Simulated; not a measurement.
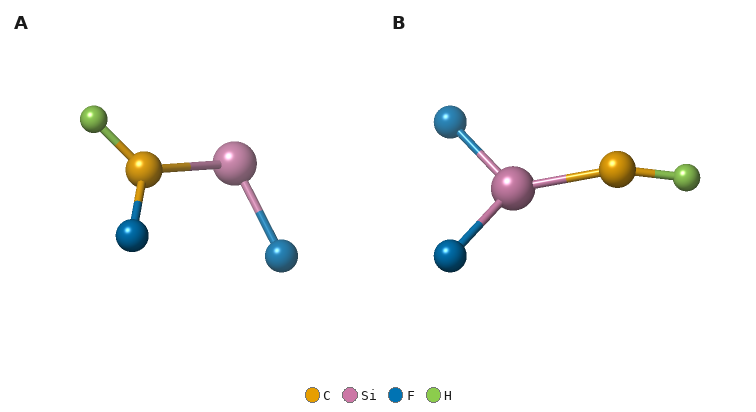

2 stationary structures of one formula. State: neutral, doublet. Geometries: PBE0-D4/def2-TZVP. Electronic energies: UHF-CCSD(T) (frozen core)/def2-TZVPP, without zero-point energy. No frequency run is at hand to confirm each as a minimum.

### Which is lowest in energy, and by how much?

B is lowest; A lies 91.4 kJ/mol above it (Cs).

The determinant isn't a pure spin state (⟨S²⟩ up to 1.06).

Timing: two timed runs behind this (CCSD(T)/def2-TZVPP; inputs of 5 atoms) took 1.8 min of wall time each, on 2 threads of Arm Neoverse V2. The hosts were shared, and the program was a development build.
